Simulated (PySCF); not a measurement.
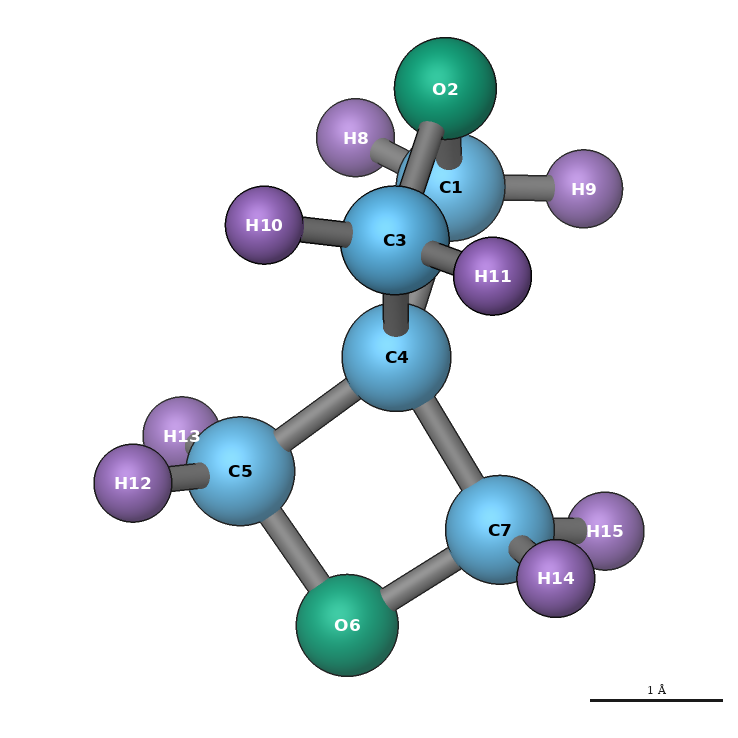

Numbered structure. The geometry was computed by an optimisation with PBE0-D3(BJ)/def2-SVP. No frequency run is at hand to confirm it as a minimum.

Give the bond lengths.

| bond | length (Å) | order |
| --- | --- | --- |
| C1–O2 | 1.423 | single |
| C1–C4 | 1.530 | single |
| C1–H8 | 1.106 | single |
| C1–H9 | 1.106 | single |
| O2–C3 | 1.423 | single |
| C3–C4 | 1.529 | single |
| C3–H10 | 1.106 | single |
| C3–H11 | 1.106 | single |
| C4–C5 | 1.530 | single |
| C4–C7 | 1.529 | single |
| C5–O6 | 1.423 | single |
| C5–H12 | 1.106 | single |
| C5–H13 | 1.106 | single |
| O6–C7 | 1.423 | single |
| C7–H14 | 1.106 | single |
| C7–H15 | 1.106 | single |

The PBE0-D3(BJ)/def2-SVP geometry optimisation behind this (15 atoms in its input) took 26 s of wall time on one thread (processor not recorded).
